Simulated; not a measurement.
# C$_{2}$H$_{5}$FS$_{2}$ (SMILES CC(F)SS): what the fields show

Input file:

```
crystal:
  periodic: [false, false, false]
  atoms:
    - {symbol: C, position_ang: [-0.540923, 0.073234, 1.081849]}
    - {symbol: C, position_ang: [0.200154, -0.805060, 0.114819]}
    - {symbol: F, position_ang: [1.557718, -0.649035, 0.309394]}
    - {symbol: S, position_ang: [-0.218634, -0.570339, -1.630825]}
    - {symbol: S, position_ang: [-0.018591, 1.435223, -1.928983]}
    - {symbol: H, position_ang: [-0.347049, 1.124331, 0.863811]}
    - {symbol: H, position_ang: [-1.613373, -0.111539, 1.012379]}
    - {symbol: H, position_ang: [-0.205937, -0.144516, 2.097885]}
    - {symbol: H, position_ang: [-0.033629, -1.866071, 0.268040]}
    - {symbol: H, position_ang: [1.303465, 1.462673, -2.185471]}
basis:
  gaussian: {orbitals: def2-TZVPP}
hamiltonian: {xc: pbe0, dispersion: d4}
output: {orbitals: {seedname: orbitals}}
```

Run with:

```sh
dft run in.yaml --threads 4 --pin off --events-out ev --progress --plain --max-ram 10444MiB
```

Geometry: PBE0-D4/def2-TZVP.

Level of theory: RKS PBE0-D4/def2-TZVPP.

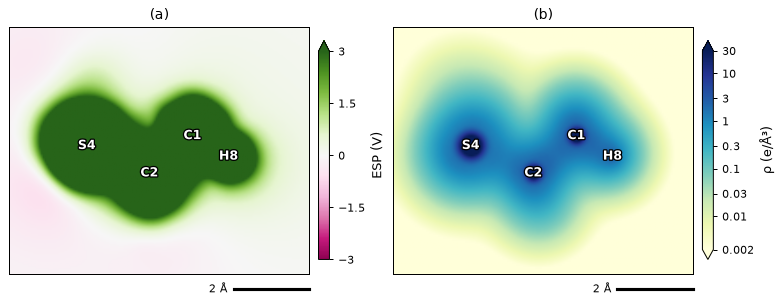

Figure 1. (a) electrostatic potential; (b) electron density on the plane of atoms C2, C1 and H8.

### Describe what can be read from this map.

- The section cuts through C, S and H sites.
- C–C (1.50 Å): ρ at the midpoint is about 1.8 e/Å³.
- C–S (1.81 Å): ρ is about 1.3 e/Å³ halfway.
- C–H (1.09 Å): ρ at the midpoint is about 2 e/Å³.
- In this plane, outside the dense part of the molecule, the potential is most negative (−0.6 V) near S4.

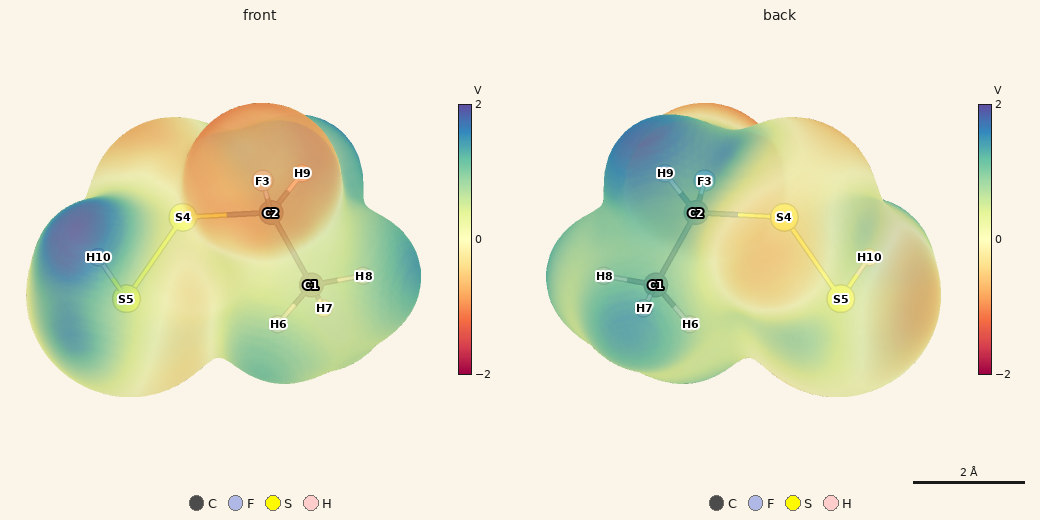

Figure 2. The electrostatic potential painted on the density surface at 0.004 e/bohr³, seen from the front and from behind; red is negative and blue positive.

### Where is the surface potential most negative and most positive?

The most negative region (about −0.9 V) lies over F3, the most positive (about +1.8 V) over H9 and H10.

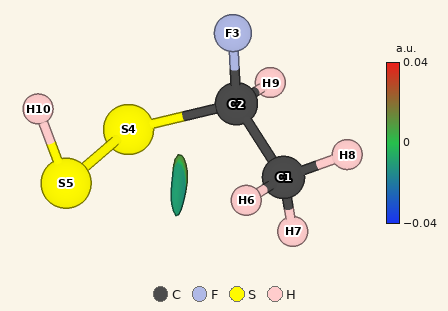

Figure 3. Non-covalent interaction (NCI) plot: the surface where the reduced density gradient is 0.5, for densities under 0.05 a.u., coloured by sign(λ₂)ρ; seen at a tilt.

### Which non-covalent interactions does the plot reveal?

Between H6 and C1 on one side and S5 and S4 on the other: a weak contact, attractive (blue-green) on one side and crowded (olive to red) on the other.

Time and hardware: the PBE0-D4/def2-TZVPP single point behind this (10 atoms in its input) took 2.7 s of wall time on 4 threads of AMD EPYC 7B13. The host was shared, and the program was a development build.
